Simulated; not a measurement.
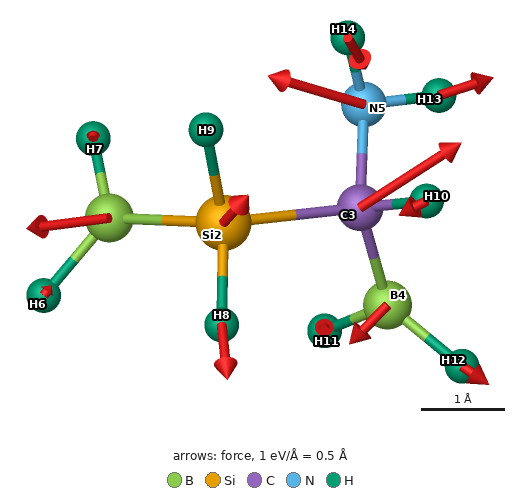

Starting geometry of CH$_{9}$B$_{2}$NSi (coarse preliminary run) with the computed forces as red arrows. The picture is a ball-and-stick view, seen at a tilt.

The start comes from a force field.

Theory: RKS PBE-D4/def2-SVP.

The input:
```yaml
crystal:
  periodic: [false, false, false]
  atoms:
    - {symbol: B, position_ang: [-1.324700, 1.692600, 0.061200]}
    - {symbol: Si, position_ang: [-0.518100, 0.364900, 1.125600]}
    - {symbol: C, position_ang: [0.581000, -0.700500, 0.059400]}
    - {symbol: B, position_ang: [-0.195400, -1.510800, -0.973600]}
    - {symbol: N, position_ang: [1.587000, 0.123300, -0.650400]}
    - {symbol: H, position_ang: [-2.551000, 1.790800, -0.029500]}
    - {symbol: H, position_ang: [-0.688400, 2.520800, -0.539600]}
    - {symbol: H, position_ang: [-1.502200, -0.456800, 1.753000]}
    - {symbol: H, position_ang: [0.288400, 1.036800, 2.216600]}
    - {symbol: H, position_ang: [1.144400, -1.417700, 0.762400]}
    - {symbol: H, position_ang: [-0.921500, -0.953300, -1.762800]}
    - {symbol: H, position_ang: [-0.250300, -2.694400, -0.929300]}
    - {symbol: H, position_ang: [2.199500, -0.469900, -1.160700]}
    - {symbol: H, position_ang: [2.138300, 0.645100, 0.096300]}
basis:
  gaussian: {orbitals: def2-SVP}
hamiltonian: {xc: pbe, dispersion: d4}
relax: {f_tol: 0.03, max_steps: 200}
```

Command:
```bash
dft run in.yaml --threads 4 --pin off --events-out ev --progress --plain --max-ram 10444MiB
```

> Is this structure relaxed? If not, where do the atoms go?

It isn't relaxed: the largest force vector, on C3, is 3.04 eV/Å. The final displacements have little in common with the starting forces (cosine between the two patterns −0.04). The largest move after the best rigid fit is that of H13, 1.60 Å. Largest moves by element: H 1.60 Å, B 0.95 Å, C 0.56 Å, Si 0.41 Å, N 0.37 Å. Near-neighbour distances that change, for instance: B1–H11 3.239 → 1.367 Å, B1–B4 3.551 → 1.934 Å, Si2–C3 1.865 → 2.666 Å, Si2–B4 2.834 → 2.046 Å. New bonds form: B1–B4 (3.55 → 1.93 Å), B1–H11 (3.24 → 1.37 Å). Bonds break: Si2–C3 (1.87 → 2.67 Å). Bond angles that change, for instance: B4–C3–N5 108.5° → 125.9°, C3–N5–H14 106.7° → 122.6°, B1–Si2–H8 111.0° → 125.0°. Over 19 accepted moves (20 points after the start) the energy falls by 228.9 kJ/mol. Largest force component: 2.8 eV/Å at the start, 0.02 eV/Å at the end. The line search rejected the trial step at point 18 of the run, counted from 0. The run took 32 s on 4 threads of Arm Neoverse V1, on a shared host.
